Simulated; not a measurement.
# TaN/GaN/TaC: predicting the conductance of a thicker barrier

Set-up. Plane waves with PAW datasets, PBE. Interfaces are relaxed in a short slab (with D3(BJ) where the barrier is layered), set between ideal electrode layers that go on as semi-infinite leads, and the zero-bias conductance G at 300 K comes from T(E) on a typed mesh. The error is the largest of the program's estimates from energy step, mesh, the leads' potential steps and neutrality; its separate bound for narrow resonances between the energies solved isn't counted and can be far larger. The lower electrode is TaN (rock salt 111), the upper TaC (rock salt 111) and the barrier GaN (wurtzite 0001), on a net of side 3.125 Å; d is the distance between the electrodes' last planes.

Runs in hand:

| planes in the barrier | d (Å) | G (S/m²) | error (%) | lead step (meV) |
| --- | --- | --- | --- | --- |
| 4 | 7.70 | 2.14e14 | 30 | 33 |
| 8 | 13.03 | 1.71e13 | 82 | 45 |

Task: A further run has 12 planes, d = 18.36 Å. Fit G ∝ exp(−βd) to the rows shown and predict its conductance.

Working: Through two points, β = ln(2.14e14 / 1.71e13) / (13.03 − 7.70) = 2.53 / 5.33 = 0.474 Å⁻¹. From the last point shown, G = 1.71e13 × exp(−0.474 × 5.33) = 1.37e12 S/m².

What the calculation gave: The run gave 1.71e12 S/m², with an error estimate of 80 % and a lead step of 35 meV. The prediction is 0.799 times that, too low by 20 %. That lies within the runs' own error estimates, carried through the fit.

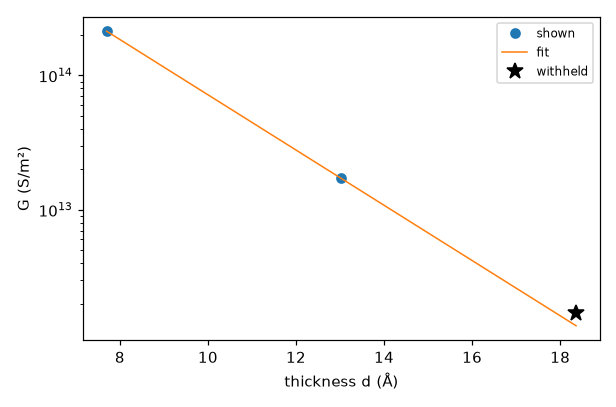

Fit and withheld run.

**Limits.** The interfaces are ideal, one cell wide, strained to a common net and relaxed from one registry with their symmetry kept. PBE's gaps are too small, so true decay constants are likely larger where the Fermi level lies deep in a gap. No spin-orbit coupling, phonons, disorder or image charges enter. The rows shown are chosen by tests on error estimates (under 100 to 120 %), lead steps (under 150 meV, though the program warns over 25), intact interfaces and, for fits, a steady trend in the rows shown; the data set holds 414 series of this kind, and not all pass.

Measured cost of this study's runs, whether or not they are used above (PBE, cutoff 420 eV), all on 4 threads of Intel Xeon Platinum 8375C at 2.90GHz (Ice Lake), shared host:

| run | formula | atoms | k-mesh | wall time |
| --- | --- | --- | --- | --- |
| cell relaxation | TaN | 6 | 12×12×4 | 7.5 s |
| cell relaxation | TaC | 6 | 12×12×4 | 4.8 s |
| relaxation of atoms | Ta2Ga2CN3 | 16 | 8×8×1 | 27 s |
| SCF and transmission | Ta16Ga2C7N9 | 34 | 12×12×1 | 2.1 min |
| SCF and transmission | Ta16Ga4C7N11 | 38 | 12×12×1 | 2.6 min |
| SCF and transmission | Ta16Ga6C7N13 | 42 | 12×12×1 | 3.2 min |
